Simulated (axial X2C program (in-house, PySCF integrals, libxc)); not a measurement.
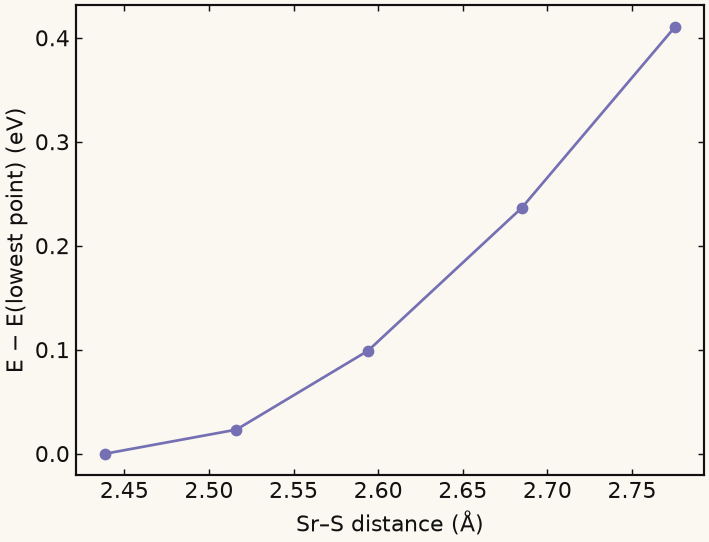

Fig. 1: Energy at 5 bond lengths, for one set of occupations held fixed; the line joins the points. The lowest point is at 2.44 Å, the end of the range, so no minimum is bracketed. The lowest point lies 2.40 eV below Sr⁺ + S.

**Relativistic diatomic calculation for SrS⁺**

SrS⁺, single determinant with M_S = 1/2 and |Λ| = 0 (not the lowest found). Computed at this level: PBE0, spin-free X2C-1e, Sr dyall-cv3z, S dyall-av3z (cores contracted) (axial X2C program (in-house, PySCF integrals, libxc)).

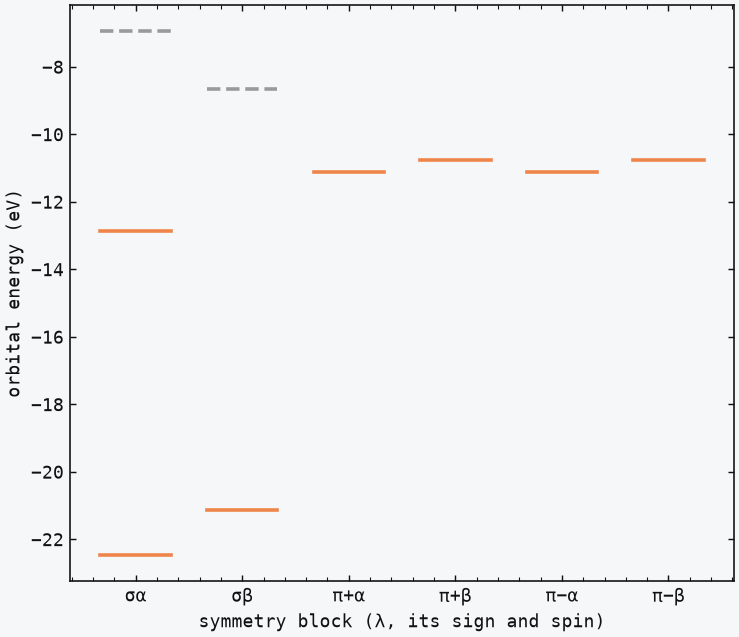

Fig. 2: Orbital energies near the frontier at 2.59 Å, filled (solid) and empty (dashed); a label such as π−α means λ = −1 and α spin. The highest filled orbital (π+β; 83 % S p, 11 % Sr d) lies at −10.76 eV, the lowest empty one (σβ; 71 % S p, 14 % Sr s) at −8.65 eV.

Input and output of the run follow.

Input:
```
{"zs": [38, 16], "q": 1, "bas": ["dyall-cv3z", "dyall-av3z"], "levels": ["PBE0", "HF", "B3LYP"], "cc": true, "r0": 2.51, "thr": -2.0, "nmax": 90, "npts": 10, "nst": 2, "ntry": 6}
```

The line is the task of a batch: nuclear charges, charge, bases, the levels to run, a first guess of the distance and further settings. This report covers PBE0 without spin-orbit coupling. The log is that of the reference distance 2.594 Å, started from orbitals converged before.

The run was one of a batch that the task file lists, launched with:
```bash
python <driver script> task.json out
```

The program's output:
```
spin-free X2C-1e  PBE0
basis functions 195  fitting functions 1000  grid points 5085
iter        total energy     max residual
   1      -3577.932135923     8.69e-06
   2      -3577.932135928     5.13e-06
   3      -3577.932135929     2.55e-06
converged
one-electron -5186.65865549  Coulomb 1615.87835110  exact exchange -32.26056206  xc functional -98.92355331  nuclear repulsion 124.03228382
```

The points of the curve:

| R (Å) | E (hartree) | dipole (D; origin at the first atom, positive when the second is positive) | highest filled (eV) | lowest empty (eV) |
| --- | --- | --- | --- | --- |
| 2.438 | −3577.935780 | −4.72 | −11.19 | −8.80 |
| 2.516 | −3577.934925 | −5.09 | −10.97 | −8.73 |
| 2.594 | −3577.932136 | −5.46 | −10.76 | −8.65 |
| 2.685 | −3577.927087 | −5.88 | −10.53 | −8.55 |
| 2.776 | −3577.920673 | −6.29 | −10.31 | −8.45 |

Summary:

- outcome: converged
- largest ⟨S²⟩ along the curve: 0.76
- hardware: 1 CPU thread, shared host
- wall time: 5.1 s

Remarks:

To bear in mind: 5 of the 10 points asked for were kept.
